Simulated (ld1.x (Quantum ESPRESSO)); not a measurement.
B: pseudopotential generation

System: boron (B, Z = 5), core [He], reference valence 2s2 2p1, valence charge 3.
Method: PAW potential, PBE, scalar-relativistic, made with ld1.x (Quantum ESPRESSO) 7.5.

Input:
```
 &input
   title='B', zed=5., rel=1, dft='PBE', iswitch=3,
   config='[He] 2s2 2p1 3d-2',
   nld=3, rlderiv=4.60, eminld=-3.0, emaxld=5.0, deld=0.02
 /
 &inputp
   pseudotype=3, lpaw=.true., tm=.true., lloc=-2, rcloc=4.20,
   nlcc=.true., new_core_ps=.true., rcore=0.86,
   which_augfun='BESSEL', rmatch_augfun=0.85,
   file_pseudopw='B.UPF', file_wfcaegen='ae.wfc', file_wfcncgen='nc.wfc', file_beta='beta', file_chi='chi', file_wfcusgen='us.wfc'
 /
5
2S  1  0   2.00   0.00  0.90  1.20  0.0
2S  1  0   0.00   0.70  0.90  1.20  0.0
2P  2  1   1.00   0.00  3.40  4.25  0.0
2P  2  1   0.00   0.75  3.40  4.25  0.0
3D  3  2  -2.00  -0.05  3.30  4.15  0.0
 &test
   configts(1)='2s2 2p1'
 /
```

Input of the test run:
```
 &input
   title='B', zed=5., rel=1, dft='PBE', iswitch=2,
   config='[He] 2s2 2p1 3d-2'
 /
 &test
   file_pseudo='B.UPF', nconf=8,
   configts(1)='2s2 2p1',
   configts(2)='2s2 2p0',
   configts(3)='2s1 2p0',
   configts(4)='2s2 2p0.5',
   configts(5)='2s0 2p3',
   configts(6)='2s2 2p1.3',
   configts(7)='2s1 2p1',
   configts(8)='2s1 2p2'
 /
```

Hardware: 1 CPU thread, shared host.

Command:
```bash
ld1.x < B.in > B.out
```

Log:
```
     Program LD1 v.7.5

     !!!!!!!!!!!!!!!!!!! WARNING !!!!!!!!!!!!!!!!!!!!!!!
     Message from routine ld1_readin:
     US requires at least two energies per channel 3D
     !!!!!!!!!!!!!!!!!!!!!!!!!!!!!!!!!!!!!!!!!!!!!!!!!!!
     --------------------------- All-electron run ----------------------------

     B
     scalar relativistic calculation

     atomic number is  5.00
     dft =PBE   lsd =0 sic =0 latt =0  beta=0.20 tr2=1.0E-14
     Exchange-correlation= PBE
                           (   1   4   3   4   0   0   0)
     mesh =1059 r(mesh) = 101.04461 a.u. xmin = -7.00 dx = 0.01250
     1 Ry =  13.60569312 eV, c = 137.03599908

     n l     nl                  e(Ry)          e(Ha)          e(eV)
     1 0     1S 1( 2.00)       -13.2731        -6.6366      -180.5900
     2 0     2S 1( 2.00)        -0.6941        -0.3470        -9.4431
     2 1     2P 1( 1.00)        -0.2651        -0.1326        -3.6070

     final scf error:  7.5E-15 reached in  32 iterations

     Etot =     -49.206684 Ry,     -24.603342 Ha,    -669.491037 eV

     Ekin =      49.037301 Ry,      24.518651 Ha,     667.186471 eV
     Encl =    -113.771076 Ry,     -56.885538 Ha,   -1547.934352 eV
     Eh   =      23.125741 Ry,      11.562870 Ha,     314.641731 eV
     Exc  =      -7.598649 Ry,      -3.799325 Ha,    -103.384887 eV

     normalization and overlap integrals

     s(1S/1S) =  1.000000  <r> =   0.3294  <r2> =    0.1474  r(max) =   0.2103
     s(2S/2S) =  1.000000  <r> =   1.9516  <r2> =    4.5978  r(max) =   1.5152
     s(2P/2P) =  1.000000  <r> =   2.3015  <r2> =    6.8902  r(max) =   1.5731

     ------------------------ End of All-electron run ------------------------

     --------------------- Generating PAW atomic setup --------------------

      Generating local potential from pseudized AE potential:
      Matching radius rcloc =   4.2000
      Enforcing V''(0)=0 (lloc=-2)

      Local pseudo, rcloc= 4.223 Estimated cut-off energy=     1.77 Ry

      Computing core charge for nlcc:

       r > 0.86 : true rho core
      Core charge pseudized with two Bessel functions
      Integrated core pseudo-charge :   0.60
      Wfc-us  2S rcutus= 1.210  Estimated cut-off energy=    28.77 Ry
      Wfc-us  2S rcutus= 1.210  Estimated cut-off energy=    30.78 Ry
      Wfc-us  2P rcutus= 4.223  Estimated cut-off energy=     4.61 Ry
      Wfc-us  2P rcutus= 4.223  Estimated cut-off energy=     4.50 Ry
      Wfc-us  3D rcutus= 4.119  Estimated cut-off energy=     5.96 Ry

     Required augmentation: BESSEL   radius:    0.850000
     Suggested rho cutoff for augmentation: 136.58 Ry

     Estimated PAW energy =  -10.967327 Ryd

     The PAW screened D coefficients
    -0.80353    -0.56976     0.00000     0.00000     0.00000
    -0.56976    -0.60842     0.00000     0.00000     0.00000
     0.00000     0.00000    -0.39570     0.02927     0.00000
     0.00000     0.00000     0.02927     0.11152     0.00000
     0.00000     0.00000     0.00000     0.00000    -0.01667

     The PAW descreened D coefficients (US)
    -0.60102    -0.36250     0.00000     0.00000     0.00000
    -0.36250    -0.37600     0.00000     0.00000     0.00000
     0.00000     0.00000     0.13826     0.27275     0.00000
     0.00000     0.00000     0.27275     0.15789     0.00000
     0.00000     0.00000     0.00000     0.00000    -0.01648

     ------------------- End of pseudopotential generation -------------------

     --------------------------- All-electron run ----------------------------

     B
     scalar relativistic calculation

     atomic number is  5.00
     dft = SLA  PW   PBX  PBC   lsd =0 sic =0 latt =0  beta=0.20 tr2=1.0E-14
     Exchange-correlation=  SLA  PW   PBX  PBC
                           (   1   4   3   4   0   0   0)
     mesh =1059 r(mesh) = 101.04461 a.u. xmin = -7.00 dx = 0.01250
     1 Ry =  13.60569312 eV, c = 137.03599908

     n l     nl                  e(Ry)          e(Ha)          e(eV)
     1 0     1S 1( 2.00)       -13.2731        -6.6366      -180.5900
     2 0     2S 1( 2.00)        -0.6941        -0.3470        -9.4431
     2 1     2P 1( 1.00)        -0.2651        -0.1326        -3.6070

     final scf error:  7.5E-15 reached in  32 iterations

     Etot =     -49.206684 Ry,     -24.603342 Ha,    -669.491037 eV

     Ekin =      49.037301 Ry,      24.518651 Ha,     667.186471 eV
     Encl =    -113.771076 Ry,     -56.885538 Ha,   -1547.934352 eV
     Eh   =      23.125741 Ry,      11.562870 Ha,     314.641731 eV
     Exc  =      -7.598649 Ry,      -3.799325 Ha,    -103.384887 eV

     normalization and overlap integrals

     s(1S/1S) =  1.000000  <r> =   0.3294  <r2> =    0.1474  r(max) =   0.2103
     s(2S/2S) =  1.000000  <r> =   1.9516  <r2> =    4.5978  r(max) =   1.5152
     s(2P/2P) =  1.000000  <r> =   2.3015  <r2> =    6.8902  r(max) =   1.5731

     ------------------------ End of All-electron run ------------------------

     Computing logarithmic derivative in   4.58061
     Computing logarithmic derivative in   4.58061
     Computing the partial wave expansion
     R is outside the sphere for l=    0 j= 0.00
     R is outside the sphere for l=    0 j= 0.00
     R is outside the sphere for l=    1 j= 0.00
     R is outside the sphere for l=    1 j= 0.00
     R is outside the sphere for l=    2 j= 0.00

     ---------------------- Testing the pseudopotential ----------------------

     B
     scalar relativistic calculation

     atomic number is  5.00   valence charge is  3.00
     dft = SLA  PW   PBX  PBC   lsd =0 sic =0 latt =0  beta=0.20 tr2=1.0E-14
     mesh =1059 r(mesh) = 101.04461 xmin = -7.00 dx = 0.01250

     n l     nl             e AE (Ry)        e PS (Ry)    De AE-PS (Ry)
     1 0     2S   1( 2.00)       -0.69405       -0.69405       -0.00000
     2 1     2P   1( 1.00)       -0.26511       -0.26511       -0.00000

     eps = 6.9E-16  iter =  3

     Etot =     -49.206684 Ry,     -24.603342 Ha,    -669.491037 eV
     Etotps =   -10.967327 Ry,      -5.483663 Ha,    -149.218083 eV

     Ekin =       5.649069 Ry,       2.824535 Ha,      76.859501 eV
     Encl =     -13.016692 Ry,      -6.508346 Ha,    -177.101115 eV
     Ehrt =       3.998945 Ry,       1.999473 Ha,      54.408419 eV
     Ecxc =      -7.598649 Ry,      -3.799325 Ha,    -103.384887 eV
     (Ecc =      -0.756763 Ry,      -0.378381 Ha,     -10.296281 eV)

     ---------------------- End of pseudopotential test ----------------------
```

Output of the test run (extracts):
```
     ---------------------- Testing the pseudopotential ----------------------

     B
     scalar relativistic calculation

     atomic number is  5.00   valence charge is  3.00
     dft =SLA  PW   PBX  PBC   lsd =0 sic =0 latt =0  beta=0.20 tr2=1.0E-14
     mesh =1059 r(mesh) = 101.04461 xmin = -7.00 dx = 0.01250

     n l     nl             e AE (Ry)        e PS (Ry)    De AE-PS (Ry)
     1 0     2S   1( 2.00)       -0.69405       -0.69405       -0.00000
     2 1     2P   1( 1.00)       -0.26511       -0.26511       -0.00000

     eps = 6.0E-16  iter =  3

     Etot =     -49.206684 Ry,     -24.603342 Ha,    -669.491038 eV
     Etotps =   -10.967327 Ry,      -5.483663 Ha,    -149.218083 eV

     Ekin =       5.649069 Ry,       2.824535 Ha,      76.859501 eV
     Encl =     -13.016692 Ry,      -6.508346 Ha,    -177.101115 eV
     Ehrt =       3.998945 Ry,       1.999473 Ha,      54.408419 eV
     Ecxc =      -7.598649 Ry,      -3.799325 Ha,    -103.384887 eV
     (Ecc =      -0.756763 Ry,      -0.378381 Ha,     -10.296281 eV)

     ---------------------- End of pseudopotential test ----------------------
```

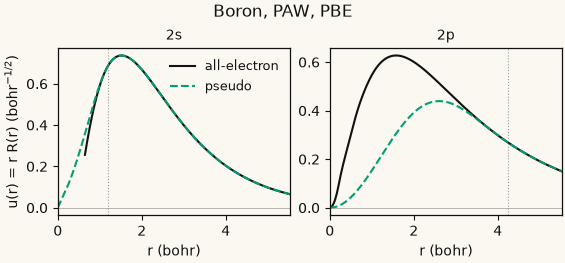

**Figure 1.** Partial waves u(r) = r R(r), all-electron (solid) and pseudo (dashed). Dotted lines mark the matching radii. The innermost oscillations of some all-electron curves aren't drawn. Pseudo-waves: 2s has no node; 2p has no node.

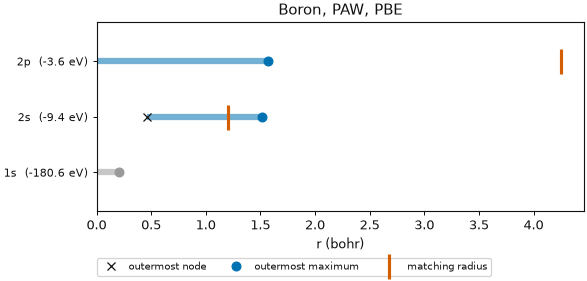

**Figure 2.** Outer shells of the all-electron reference atom: each bar runs from the outermost node (or the nucleus) to the outermost maximum of u(r); the tick is the radius chosen for the pseudo-wave. Shells without a tick have no pseudo-wave of their own. Levels, nodes and maxima are from ld1.x, scalar-relativistic.

- Radii against the shells: 2s: 1.20 bohr, between node and maximum; 2p: 4.25 bohr, outside the maximum.

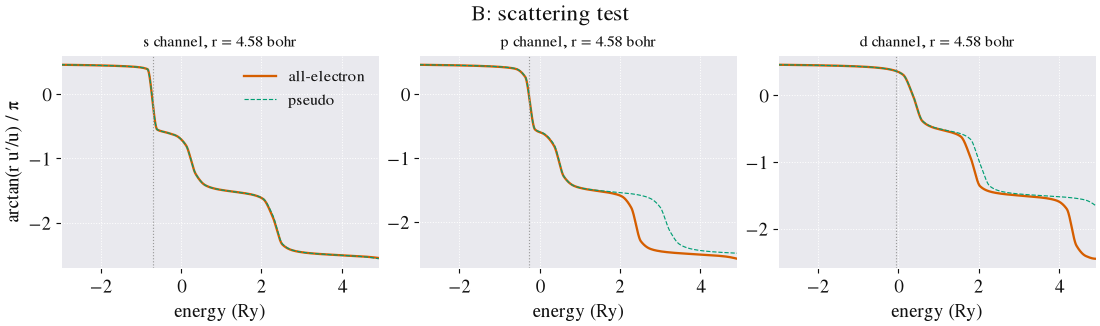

**Figure 3.** Unwrapped phase arctan(r u′/u) in units of π against energy, all-electron (solid) and pseudo (dashed); the pseudo phase is matched to the all-electron one at the reference energy. Here u = r R(r). A near-vertical step is a level narrower than the spacing of the points behind the curves. The dotted line marks the reference energy of the channel.

- First channel to depart above its reference energy: the p channel: its phase error passes 0.05 rad 0.6 Ry above its reference energy, against 1.4 Ry for d.
- Range over which the phases agree within 0.05 rad: s: up to about 2.2 Ry; p: up to about 0.3 Ry; d: up to about 1.3 Ry.
- Ghost states: Going away from the reference energies, the phases part by more than π/2 in: p at about 2.4 Ry (above its reference energy, pseudo phase higher); d at about 4.3 Ry (above its reference energy, pseudo phase higher). Such a step is either a state that only one of the two atoms has or an ordinary level shifted in energy. The separate test gives: no ghost state below the valence levels in the s, p, d, f channels.

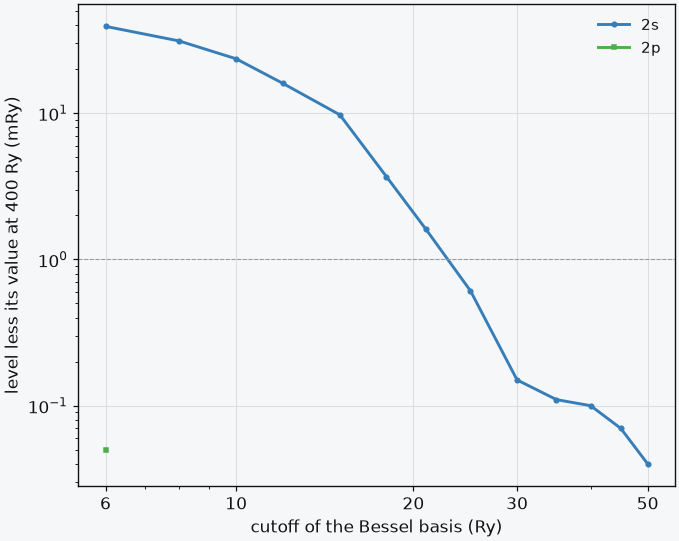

**Figure 4.** The pseudo-atom Hamiltonian at the reference potential is diagonalised in spherical Bessel functions (20 bohr box) up to the cutoff. Curves: distance of each valence level from its value at 400 Ry.

- Cutoffs from which each level stays within 1 mRy: 2s: 25 Ry; 2p: 6 Ry or less.
- Hardest occupied shell: 2s: its level needs 25 Ry to come within 1 mRy, against 6 Ry or less for 2p.
- Cutoffs for 10 and 1 mRy in the occupation-weighted sum of levels: 18 Ry and 30 Ry, on the ladder of cutoffs that was run.

Results in brief:

- outcome: generated
- cutoffs needed: 18 Ry and 30 Ry (the cutoffs, on a coarse ladder, from which the occupation-weighted sum of valence levels, in a spherical-Bessel basis at the reference potential, stays within 10 and 1 mRy of its value at 400 Ry); ghost states and empty shells don't enter this sum
- ghost test: no ghost state below the valence levels in the s, p, d, f channels (spherical-Bessel basis up to 400 Ry, 20 bohr box)
- configuration tests: test run stopped at test 1 of 7 (negative rho)
- lowest eigenvalue of the overlap operator S in a Bessel basis (separate test): 0.86 (p channel)
- range over which the phases arctan(r u′/u) at the test radius agree within 0.05 rad (a looser test near the poles than one of phase shifts): s: up to about 2.2 Ry; p: up to about 0.3 Ry; d: up to about 1.3 Ry
- wall time: 0.57 s
